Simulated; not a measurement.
# CH11FN2Si: molecular dynamics (part 1 of 5)

The run: molecular dynamics of CH11FN2Si. Method and program: UHF/STO-3G.

It belongs to a series of runs on one base structure; here: dynamics from the start. Figures and captions count atoms from 1; the log counts them from 0 in places.

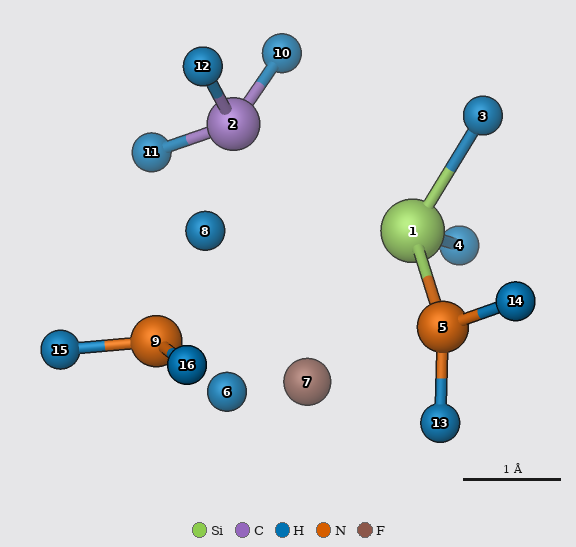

**Figure 1.** The starting structure (ball-and-stick view, seen at a tilt; atoms are numbered from 1 in the order of the input). Bond lengths as drawn: C–H 1.09 Å, H–N 1.00 to 1.01 Å, H–Si 1.46 to 1.49 Å and N–Si 1.73 Å.

The input:
```yaml
crystal:
  periodic: [false, false, false]
  atoms:
    - { symbol: Si, position_ang: [-0.4953, 0.6608, -1.0487] }
    - { symbol: C, position_ang: [0.8231, -1.0598, -0.9053] }
    - { symbol: H, position_ang: [-1.3885, -0.0857, -1.9804] }
    - { symbol: H, position_ang: [0.1033, 1.6814, -1.8963] }
    - { symbol: "N", position_ang: [-1.6566, 0.8585, 0.2143] }
    - { symbol: H, position_ang: [0.7297, 0.773, 1.2137] }
    - { symbol: F, position_ang: [0.7242, 1.535, 0.2792] }
    - { symbol: H, position_ang: [0.4982, -0.8004, 0.4328] }
    - { symbol: "N", position_ang: [0.571, -0.4502, 1.7211] }
    - { symbol: H, position_ang: [0.8833, -1.0315, -1.9953] }
    - { symbol: H, position_ang: [1.8677, -0.9654, -0.6053] }
    - { symbol: H, position_ang: [0.4494, -2.069, -0.718] }
    - { symbol: H, position_ang: [-1.5442, 1.6157, 0.8677] }
    - { symbol: H, position_ang: [-2.6252, 0.7416, -0.024] }
    - { symbol: H, position_ang: [1.3541, -0.8342, 2.2238] }
    - { symbol: H, position_ang: [-0.2942, -0.5698, 2.2208] }
magnetization:
  spin_polarized: true
basis:
  gaussian: { orbitals: STO-3G }
hamiltonian:
  xc: hf
md:
  timestep: 0.5
  n_steps: 150
  ensemble: nve
  temperature: 600.0
  initial_velocities: maxwell_boltzmann
  seed: 403603
```

Hardware: 1 thread of Arm Neoverse V2, 24 GiB of memory available, shared host.

Launched with:
```bash
dft run input.yaml --threads 1 --pin off --max-ram 2048MiB --backend cpu --events-out ev --progress --plain --runs-dir out
```

What the program printed:
```
Engine: dft, aarch64-unknown-linux-gnu
Functional definition: HF
  exchange = exact_x
  correlation = 0
585 factors; integrals over basis functions are off by at most 1.1e-5 eV
mean field evaluation 1: about -14548.3495 eV, gradient 1.5e1 eV
mean field evaluation 2: about -14548.5645 eV, gradient 1.6e1 eV
mean field evaluation 4: about -14550.5444 eV, gradient 8.8e-1 eV
mean field evaluation 8: about -14550.5507 eV, gradient 3.5e-2 eV
mean field -14550.55074394 eV, -534.7228771222 hartree, gradient 2.1e-5 eV, S^2 0.000000; 0 other end points of the search recorded, 0 dependent functions left out
the calculation of the forces begins
reference -14550.55074394 eV, -534.7228771222 hartree; 27, 27 occupied and 13, 13 virtual orbitals, 585 factors
md step     0: t =     0.00 fs  T =   600.0 K  F+E_penalty+E_count = -14550.55074394 eV  E_kin = 1.085784 eV  conserved = -14549.46495995 eV  (35 SCF iters)
these checks for a lower state are left out or cut short: starts, cluster_reference, orbital_swaps, neighbouring_geometries, increment
585 factors; integrals over basis functions are off by at most 1.2e-5 eV
mean field evaluation 16: about -14550.4847 eV, gradient 3.4e-4 eV
mean field -14550.48474493 eV, -534.7204517034 hartree, gradient 2.0e-5 eV, S^2 0.000000; 0 other end points of the search recorded, 0 dependent functions left out
the calculation of the forces begins
reference -14550.48474493 eV, -534.7204517034 hartree; 27, 27 occupied and 13, 13 virtual orbitals, 585 factors
md step     1: t =     0.50 fs  T =   563.1 K  F+E_penalty+E_count = -14550.48474493 eV  E_kin = 1.018970 eV  conserved = -14549.46577480 eV  (27 SCF iters)
[... from here on the SCF iterations and repeated set-up lines of each step are left out, up to the last step ...]
md step     2: t =     1.00 fs  T =   561.6 K  F+E_penalty+E_count = -14550.48139507 eV  E_kin = 1.016293 eV  conserved = -14549.46510227 eV  (27 SCF iters)
md step     3: t =     1.50 fs  T =   600.2 K  F+E_penalty+E_count = -14550.54968079 eV  E_kin = 1.086057 eV  conserved = -14549.46362401 eV  (26 SCF iters)
md step     4: t =     2.00 fs  T =   690.6 K  F+E_penalty+E_count = -14550.71207008 eV  E_kin = 1.249788 eV  conserved = -14549.46228162 eV  (28 SCF iters)
md step     5: t =     2.50 fs  T =   843.9 K  F+E_penalty+E_count = -14550.98977803 eV  E_kin = 1.527085 eV  conserved = -14549.46269336 eV  (28 SCF iters)
md step     6: t =     3.00 fs  T =  1056.1 K  F+E_penalty+E_count = -14551.37876614 eV  E_kin = 1.911119 eV  conserved = -14549.46764733 eV  (27 SCF iters)
md step     7: t =     3.50 fs  T =  1288.3 K  F+E_penalty+E_count = -14551.81158993 eV  E_kin = 2.331372 eV  conserved = -14549.48021808 eV  (26 SCF iters)
md step     8: t =     4.00 fs  T =  1449.8 K  F+E_penalty+E_count = -14552.12246848 eV  E_kin = 2.623650 eV  conserved = -14549.49881845 eV  (27 SCF iters)
md step     9: t =     4.50 fs  T =  1428.9 K  F+E_penalty+E_count = -14552.09315583 eV  E_kin = 2.585772 eV  conserved = -14549.50738367 eV  (27 SCF iters)
md step    10: t =     5.00 fs  T =  1226.1 K  F+E_penalty+E_count = -14551.70130972 eV  E_kin = 2.218860 eV  conserved = -14549.48244943 eV  (25 SCF iters)
md step    11: t =     5.50 fs  T =  1060.3 K  F+E_penalty+E_count = -14551.37620378 eV  E_kin = 1.918802 eV  conserved = -14549.45740146 eV  (26 SCF iters)
md step    12: t =     6.00 fs  T =  1106.9 K  F+E_penalty+E_count = -14551.48485206 eV  E_kin = 2.003102 eV  conserved = -14549.48174963 eV  (25 SCF iters)
md step    13: t =     6.50 fs  T =  1253.3 K  F+E_penalty+E_count = -14551.76015214 eV  E_kin = 2.268038 eV  conserved = -14549.49211421 eV  (25 SCF iters)
md step    14: t =     7.00 fs  T =  1402.2 K  F+E_penalty+E_count = -14552.01899823 eV  E_kin = 2.537445 eV  conserved = -14549.48155285 eV  (25 SCF iters)
md step    15: t =     7.50 fs  T =  1564.5 K  F+E_penalty+E_count = -14552.32047302 eV  E_kin = 2.831237 eV  conserved = -14549.48923553 eV  (25 SCF iters)
md step    16: t =     8.00 fs  T =  1673.7 K  F+E_penalty+E_count = -14552.52450508 eV  E_kin = 3.028722 eV  conserved = -14549.49578284 eV  (25 SCF iters)
md step    17: t =     8.50 fs  T =  1659.8 K  F+E_penalty+E_count = -14552.49257520 eV  E_kin = 3.003574 eV  conserved = -14549.48900167 eV  (26 SCF iters)
md step    18: t =     9.00 fs  T =  1545.8 K  F+E_penalty+E_count = -14552.27551543 eV  E_kin = 2.797354 eV  conserved = -14549.47816105 eV  (26 SCF iters)
md step    19: t =     9.50 fs  T =  1402.9 K  F+E_penalty+E_count = -14552.00840366 eV  E_kin = 2.538721 eV  conserved = -14549.46968256 eV  (27 SCF iters)
md step    20: t =    10.00 fs  T =  1296.4 K  F+E_penalty+E_count = -14551.81040802 eV  E_kin = 2.346017 eV  conserved = -14549.46439133 eV  (27 SCF iters)
md step    21: t =    10.50 fs  T =  1270.0 K  F+E_penalty+E_count = -14551.76043890 eV  E_kin = 2.298325 eV  conserved = -14549.46211366 eV  (27 SCF iters)
md step    22: t =    11.00 fs  T =  1342.4 K  F+E_penalty+E_count = -14551.89297090 eV  E_kin = 2.429217 eV  conserved = -14549.46375350 eV  (27 SCF iters)
md step    23: t =    11.50 fs  T =  1498.7 K  F+E_penalty+E_count = -14552.18309298 eV  E_kin = 2.712128 eV  conserved = -14549.47096507 eV  (27 SCF iters)
md step    24: t =    12.00 fs  T =  1681.1 K  F+E_penalty+E_count = -14552.52591483 eV  E_kin = 3.042119 eV  conserved = -14549.48379616 eV  (26 SCF iters)
md step    25: t =    12.50 fs  T =  1796.9 K  F+E_penalty+E_count = -14552.74745940 eV  E_kin = 3.251712 eV  conserved = -14549.49574729 eV  (26 SCF iters)
md step    26: t =    13.00 fs  T =  1782.6 K  F+E_penalty+E_count = -14552.71667995 eV  E_kin = 3.225817 eV  conserved = -14549.49086329 eV  (49 SCF iters)
md step    27: t =    13.50 fs  T =  1712.8 K  F+E_penalty+E_count = -14552.56557783 eV  E_kin = 3.099616 eV  conserved = -14549.46596205 eV  (26 SCF iters)
md step    28: t =    14.00 fs  T =  1767.7 K  F+E_penalty+E_count = -14552.66502544 eV  E_kin = 3.198916 eV  conserved = -14549.46610961 eV  (25 SCF iters)
md step    29: t =    14.50 fs  T =  1938.5 K  F+E_penalty+E_count = -14553.01452899 eV  E_kin = 3.507967 eV  conserved = -14549.50656156 eV  (24 SCF iters)
md step    30: t =    15.00 fs  T =  1968.9 K  F+E_penalty+E_count = -14553.08557908 eV  E_kin = 3.563082 eV  conserved = -14549.52249699 eV  (25 SCF iters)
md step    31: t =    15.50 fs  T =  1762.9 K  F+E_penalty+E_count = -14552.67560473 eV  E_kin = 3.190159 eV  conserved = -14549.48544612 eV  (24 SCF iters)
md step    32: t =    16.00 fs  T =  1567.9 K  F+E_penalty+E_count = -14552.29168277 eV  E_kin = 2.837370 eV  conserved = -14549.45431236 eV  (24 SCF iters)
md step    33: t =    16.50 fs  T =  1583.7 K  F+E_penalty+E_count = -14552.34239912 eV  E_kin = 2.865981 eV  conserved = -14549.47641768 eV  (25 SCF iters)
md step    34: t =    17.00 fs  T =  1673.8 K  F+E_penalty+E_count = -14552.52732066 eV  E_kin = 3.028982 eV  conserved = -14549.49833844 eV  (26 SCF iters)
md step    35: t =    17.50 fs  T =  1650.5 K  F+E_penalty+E_count = -14552.48047743 eV  E_kin = 2.986839 eV  conserved = -14549.49363876 eV  (26 SCF iters)
md step    36: t =    18.00 fs  T =  1502.9 K  F+E_penalty+E_count = -14552.19942272 eV  E_kin = 2.719778 eV  conserved = -14549.47964518 eV  (26 SCF iters)
md step    37: t =    18.50 fs  T =  1318.5 K  F+E_penalty+E_count = -14551.85502113 eV  E_kin = 2.386034 eV  conserved = -14549.46898698 eV  (26 SCF iters)
md step    38: t =    19.00 fs  T =  1178.0 K  F+E_penalty+E_count = -14551.59612472 eV  E_kin = 2.131780 eV  conserved = -14549.46434477 eV  (27 SCF iters)
md step    39: t =    19.50 fs  T =  1119.5 K  F+E_penalty+E_count = -14551.49143183 eV  E_kin = 2.025851 eV  conserved = -14549.46558111 eV  (26 SCF iters)
md step    40: t =    20.00 fs  T =  1134.4 K  F+E_penalty+E_count = -14551.52485044 eV  E_kin = 2.052908 eV  conserved = -14549.47194247 eV  (27 SCF iters)
md step    41: t =    20.50 fs  T =  1177.3 K  F+E_penalty+E_count = -14551.61033949 eV  E_kin = 2.130480 eV  conserved = -14549.47985971 eV  (27 SCF iters)
md step    42: t =    21.00 fs  T =  1201.1 K  F+E_penalty+E_count = -14551.65387171 eV  E_kin = 2.173622 eV  conserved = -14549.48025016 eV  (26 SCF iters)
md step    43: t =    21.50 fs  T =  1226.0 K  F+E_penalty+E_count = -14551.68500588 eV  E_kin = 2.218541 eV  conserved = -14549.46646448 eV  (26 SCF iters)
md step    44: t =    22.00 fs  T =  1360.4 K  F+E_penalty+E_count = -14551.91893110 eV  E_kin = 2.461841 eV  conserved = -14549.45708998 eV  (25 SCF iters)
md step    45: t =    22.50 fs  T =  1658.0 K  F+E_penalty+E_count = -14552.47801306 eV  E_kin = 3.000313 eV  conserved = -14549.47770044 eV  (25 SCF iters)
md step    46: t =    23.00 fs  T =  1969.8 K  F+E_penalty+E_count = -14553.07362743 eV  E_kin = 3.564716 eV  conserved = -14549.50891119 eV  (25 SCF iters)
md step    47: t =    23.50 fs  T =  2069.1 K  F+E_penalty+E_count = -14553.26508532 eV  E_kin = 3.744257 eV  conserved = -14549.52082854 eV  (25 SCF iters)
md step    48: t =    24.00 fs  T =  1880.4 K  F+E_penalty+E_count = -14552.90429585 eV  E_kin = 3.402785 eV  conserved = -14549.50151080 eV  (24 SCF iters)
md step    49: t =    24.50 fs  T =  1592.6 K  F+E_penalty+E_count = -14552.33720439 eV  E_kin = 2.882010 eV  conserved = -14549.45519482 eV  (25 SCF iters)
md step    50: t =    25.00 fs  T =  1549.5 K  F+E_penalty+E_count = -14552.24607732 eV  E_kin = 2.804123 eV  conserved = -14549.44195475 eV  (25 SCF iters)
md step    51: t =    25.50 fs  T =  1834.7 K  F+E_penalty+E_count = -14552.80479246 eV  E_kin = 3.320205 eV  conserved = -14549.48458765 eV  (25 SCF iters)
md step    52: t =    26.00 fs  T =  2158.1 K  F+E_penalty+E_count = -14553.41470202 eV  E_kin = 3.905416 eV  conserved = -14549.50928578 eV  (26 SCF iters)
md step    53: t =    26.50 fs  T =  2287.0 K  F+E_penalty+E_count = -14553.63894465 eV  E_kin = 4.138693 eV  conserved = -14549.50025150 eV  (26 SCF iters)
md step    54: t =    27.00 fs  T =  2233.6 K  F+E_penalty+E_count = -14553.52539048 eV  E_kin = 4.041939 eV  conserved = -14549.48345185 eV  (26 SCF iters)
md step    55: t =    27.50 fs  T =  2107.3 K  F+E_penalty+E_count = -14553.28612597 eV  E_kin = 3.813462 eV  conserved = -14549.47266376 eV  (27 SCF iters)
md step    56: t =    28.00 fs  T =  1992.4 K  F+E_penalty+E_count = -14553.07487005 eV  E_kin = 3.605515 eV  conserved = -14549.46935465 eV  (27 SCF iters)
md step    57: t =    28.50 fs  T =  1919.6 K  F+E_penalty+E_count = -14552.94479044 eV  E_kin = 3.473764 eV  conserved = -14549.47102621 eV  (27 SCF iters)
md step    58: t =    29.00 fs  T =  1882.4 K  F+E_penalty+E_count = -14552.87984758 eV  E_kin = 3.406487 eV  conserved = -14549.47336081 eV  (27 SCF iters)
md step    59: t =    29.50 fs  T =  1872.0 K  F+E_penalty+E_count = -14552.85888509 eV  E_kin = 3.387671 eV  conserved = -14549.47121365 eV  (27 SCF iters)
md step    60: t =    30.00 fs  T =  1912.1 K  F+E_penalty+E_count = -14552.92517755 eV  E_kin = 3.460215 eV  conserved = -14549.46496271 eV  (27 SCF iters)
md step    61: t =    30.50 fs  T =  2046.1 K  F+E_penalty+E_count = -14553.16874002 eV  E_kin = 3.702726 eV  conserved = -14549.46601410 eV  (27 SCF iters)
md step    62: t =    31.00 fs  T =  2258.5 K  F+E_penalty+E_count = -14553.56881185 eV  E_kin = 4.087041 eV  conserved = -14549.48177129 eV  (26 SCF iters)
md step    63: t =    31.50 fs  T =  2432.2 K  F+E_penalty+E_count = -14553.90316328 eV  E_kin = 4.401490 eV  conserved = -14549.50167313 eV  (24 SCF iters)
md step    64: t =    32.00 fs  T =  2421.8 K  F+E_penalty+E_count = -14553.89584409 eV  E_kin = 4.382593 eV  conserved = -14549.51325143 eV  (25 SCF iters)
md step    65: t =    32.50 fs  T =  2159.9 K  F+E_penalty+E_count = -14553.41554409 eV  E_kin = 3.908595 eV  conserved = -14549.50694895 eV  (46 SCF iters)
md step    66: t =    33.00 fs  T =  1754.8 K  F+E_penalty+E_count = -14552.64437901 eV  E_kin = 3.175503 eV  conserved = -14549.46887586 eV  (25 SCF iters)
md step    67: t =    33.50 fs  T =  1528.3 K  F+E_penalty+E_count = -14552.20106024 eV  E_kin = 2.765753 eV  conserved = -14549.43530734 eV  (25 SCF iters)
md step    68: t =    34.00 fs  T =  1688.6 K  F+E_penalty+E_count = -14552.52998441 eV  E_kin = 3.055755 eV  conserved = -14549.47422943 eV  (25 SCF iters)
md step    69: t =    34.50 fs  T =  1978.0 K  F+E_penalty+E_count = -14553.09503170 eV  E_kin = 3.579439 eV  conserved = -14549.51559296 eV  (25 SCF iters)
md step    70: t =    35.00 fs  T =  2057.8 K  F+E_penalty+E_count = -14553.23443279 eV  E_kin = 3.723964 eV  conserved = -14549.51046860 eV  (26 SCF iters)
md step    71: t =    35.50 fs  T =  1891.0 K  F+E_penalty+E_count = -14552.91044702 eV  E_kin = 3.421982 eV  conserved = -14549.48846456 eV  (26 SCF iters)
md step    72: t =    36.00 fs  T =  1614.3 K  F+E_penalty+E_count = -14552.39348001 eV  E_kin = 2.921348 eV  conserved = -14549.47213210 eV  (26 SCF iters)
md step    73: t =    36.50 fs  T =  1354.7 K  F+E_penalty+E_count = -14551.91647145 eV  E_kin = 2.451601 eV  conserved = -14549.46487087 eV  (28 SCF iters)
md step    74: t =    37.00 fs  T =  1177.5 K  F+E_penalty+E_count = -14551.59411558 eV  E_kin = 2.130822 eV  conserved = -14549.46329351 eV  (29 SCF iters)
md step    75: t =    37.50 fs  T =  1103.9 K  F+E_penalty+E_count = -14551.46066492 eV  E_kin = 1.997585 eV  conserved = -14549.46307968 eV  (29 SCF iters)
md step    76: t =    38.00 fs  T =  1142.8 K  F+E_penalty+E_count = -14551.52976888 eV  E_kin = 2.068045 eV  conserved = -14549.46172350 eV  (29 SCF iters)
md step    77: t =    38.50 fs  T =  1306.2 K  F+E_penalty+E_count = -14551.82579102 eV  E_kin = 2.363665 eV  conserved = -14549.46212631 eV  (28 SCF iters)
md step    78: t =    39.00 fs  T =  1584.0 K  F+E_penalty+E_count = -14552.33798877 eV  E_kin = 2.866555 eV  conserved = -14549.47143342 eV  (28 SCF iters)
md step    79: t =    39.50 fs  T =  1897.8 K  F+E_penalty+E_count = -14552.92515487 eV  E_kin = 3.434273 eV  conserved = -14549.49088171 eV  (25 SCF iters)
md step    80: t =    40.00 fs  T =  2098.8 K  F+E_penalty+E_count = -14553.30946241 eV  E_kin = 3.798135 eV  conserved = -14549.51132706 eV  (27 SCF iters)
md step    81: t =    40.50 fs  T =  2045.6 K  F+E_penalty+E_count = -14553.22093613 eV  E_kin = 3.701748 eV  conserved = -14549.51918812 eV  (25 SCF iters)
md step    82: t =    41.00 fs  T =  1724.9 K  F+E_penalty+E_count = -14552.61869815 eV  E_kin = 3.121527 eV  conserved = -14549.49717113 eV  (25 SCF iters)
md step    83: t =    41.50 fs  T =  1379.0 K  F+E_penalty+E_count = -14551.93832881 eV  E_kin = 2.495442 eV  conserved = -14549.44288684 eV  (24 SCF iters)
md step    84: t =    42.00 fs  T =  1413.3 K  F+E_penalty+E_count = -14551.99156578 eV  E_kin = 2.557509 eV  conserved = -14549.43405629 eV  (26 SCF iters)
md step    85: t =    42.50 fs  T =  1866.7 K  F+E_penalty+E_count = -14552.87622701 eV  E_kin = 3.377971 eV  conserved = -14549.49825569 eV  (26 SCF iters)
md step    86: t =    43.00 fs  T =  2295.8 K  F+E_penalty+E_count = -14553.68302815 eV  E_kin = 4.154565 eV  conserved = -14549.52846336 eV  (26 SCF iters)
md step    87: t =    43.50 fs  T =  2397.2 K  F+E_penalty+E_count = -14553.85020353 eV  E_kin = 4.338045 eV  conserved = -14549.51215844 eV  (26 SCF iters)
md step    88: t =    44.00 fs  T =  2219.3 K  F+E_penalty+E_count = -14553.50392549 eV  E_kin = 4.016180 eV  conserved = -14549.48774587 eV  (26 SCF iters)
md step    89: t =    44.50 fs  T =  1930.6 K  F+E_penalty+E_count = -14552.96531392 eV  E_kin = 3.493701 eV  conserved = -14549.47161246 eV  (27 SCF iters)
md step    90: t =    45.00 fs  T =  1663.4 K  F+E_penalty+E_count = -14552.47351447 eV  E_kin = 3.010067 eV  conserved = -14549.46344769 eV  (27 SCF iters)
md step    91: t =    45.50 fs  T =  1492.6 K  F+E_penalty+E_count = -14552.16051875 eV  E_kin = 2.701157 eV  conserved = -14549.45936190 eV  (29 SCF iters)
md step    92: t =    46.00 fs  T =  1458.8 K  F+E_penalty+E_count = -14552.09698271 eV  E_kin = 2.639903 eV  conserved = -14549.45707976 eV  (29 SCF iters)
md step    93: t =    46.50 fs  T =  1582.0 K  F+E_penalty+E_count = -14552.32065396 eV  E_kin = 2.862764 eV  conserved = -14549.45788967 eV  (28 SCF iters)
md step    94: t =    47.00 fs  T =  1851.2 K  F+E_penalty+E_count = -14552.81566313 eV  E_kin = 3.349918 eV  conserved = -14549.46574541 eV  (28 SCF iters)
md step    95: t =    47.50 fs  T =  2196.8 K  F+E_penalty+E_count = -14553.45839831 eV  E_kin = 3.975406 eV  conserved = -14549.48299268 eV  (27 SCF iters)
md step    96: t =    48.00 fs  T =  2478.5 K  F+E_penalty+E_count = -14553.99195223 eV  E_kin = 4.485125 eV  conserved = -14549.50682687 eV  (26 SCF iters)
md step    97: t =    48.50 fs  T =  2517.7 K  F+E_penalty+E_count = -14554.08320065 eV  E_kin = 4.556043 eV  conserved = -14549.52715787 eV  (25 SCF iters)
md step    98: t =    49.00 fs  T =  2199.7 K  F+E_penalty+E_count = -14553.50152921 eV  E_kin = 3.980583 eV  conserved = -14549.52094592 eV  (25 SCF iters)
md step    99: t =    49.50 fs  T =  1660.2 K  F+E_penalty+E_count = -14552.46907057 eV  E_kin = 3.004292 eV  conserved = -14549.46477902 eV  (25 SCF iters)
md step   100: t =    50.00 fs  T =  1369.9 K  F+E_penalty+E_count = -14551.89219136 eV  E_kin = 2.478939 eV  conserved = -14549.41325232 eV  (43 SCF iters)
```

The run behind this (16 atoms in its input) needed 2.3 min (wall time) on one thread of Arm Neoverse V2. The machine was shared with other jobs. The program was a development build.
